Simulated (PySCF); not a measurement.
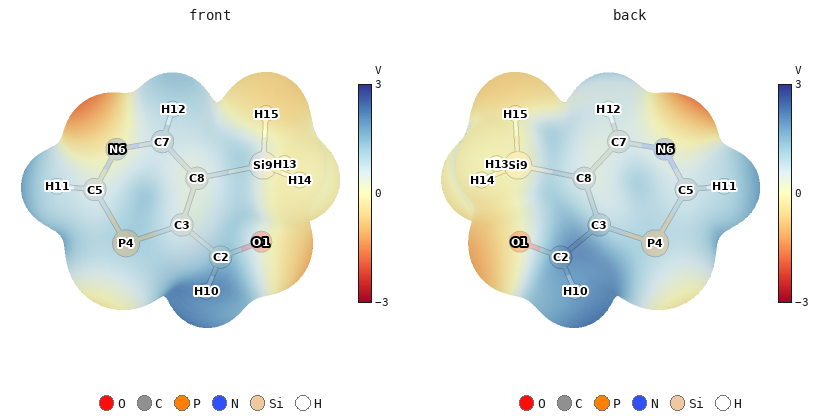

C5H6NOPSi. The electrostatic potential painted on the density surface at 0.004 e/bohr³, seen from the front and from behind; the colour scale runs from red (negative) to blue (positive).

Geometry: GFN2-xTB, MD frame at 250 fs, 600 K.

The calculation used PBE0/pcSseg-1, SCF density, gas phase, non-relativistic (PySCF).

```csv
atom,x (Å),y (Å),z (Å)
O,-2.2347,1.5013,-0.8130
C,-1.1380,1.9437,-0.4372
C,-0.1677,0.9488,0.2297
P,1.3070,1.4562,0.8430
C,2.2207,-0.0652,0.9313
N,1.6409,-1.2338,0.7353
C,0.4102,-1.4487,0.3057
C,-0.5585,-0.3956,0.0753
Si,-2.3254,-0.7554,-0.6055
H,-0.7207,2.9615,-0.4451
H,3.2803,-0.1340,1.1387
H,0.0609,-2.4446,0.5043
H,-2.5911,-0.5778,-1.9656
H,-3.6137,-0.5470,0.1832
H,-2.3998,-2.2659,-0.5775
```

### Which sites attract a positive test charge, and which a negative one?

A positive charge is drawn to the negative regions and a negative charge to the positive ones. The most negative region (about −1.5 V) lies over N6, the most positive (about +2.3 V) over C2 and H10. N6 is a likely acceptor of a hydrogen bond.

### How polar is the molecule by this calculation?

Its dipole moment is 3.21 D.

Time and hardware: the PBE0/pcSseg-1 NMR shielding run behind this (15 atoms in its input) took 97 s of wall time on one thread of Intel Xeon at 2.5 GHz, with a peak memory of 0.79 GiB. The host was shared with other jobs, which can slow a run.
